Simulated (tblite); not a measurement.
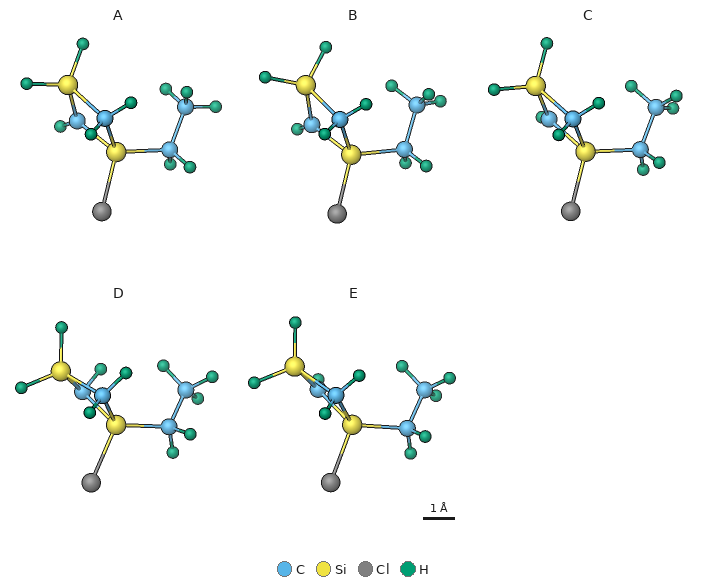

5 geometries from one relaxation of C4H10ClSi2 (multiplicity 2), in shuffled order. The picture is a ball-and-stick view, seen at a tilt.

The calculation used GFN2-xTB geometry optimisation, gas phase (tblite 0.8.0). 

Q: Order the frames from highest to lowest energy.

A: D, E, C, B, A. They are steps 0, 34, 68, 80, 131, at +0.938 eV, +0.169 eV, +0.119 eV, +0.061 eV relative to the last. The atom that moves furthest after the best rigid fit is an H atom (1.80 Å). By element the largest moves are H 1.80 Å, Cl 0.45 Å, Si 0.38 Å, C 0.32 Å. Near-neighbour distances that change, for instance: C–Si 1.822 → 1.906 Å, C–Si 1.854 → 1.922 Å, Cl–Si 2.088 → 2.043 Å, C–H 1.128 → 1.091 Å. Among the angles between lasting bonds that change: Si–C–H 110.0° → 131.3°, Si–C–H 113.0° → 131.0°, H–C–H 115.9° → 106.5°. Groups turn about C–C by about 55°, C–Si by about 30°. The energy falls by 0.938 eV in 131 geometry steps.

Run time: the GFN2-xTB geometry optimisation behind this (17 atoms in its input) needed 1 s (wall time) on one thread of Arm Neoverse V2, with a peak memory of 0.18 GiB. The host was shared, so the time is rough.
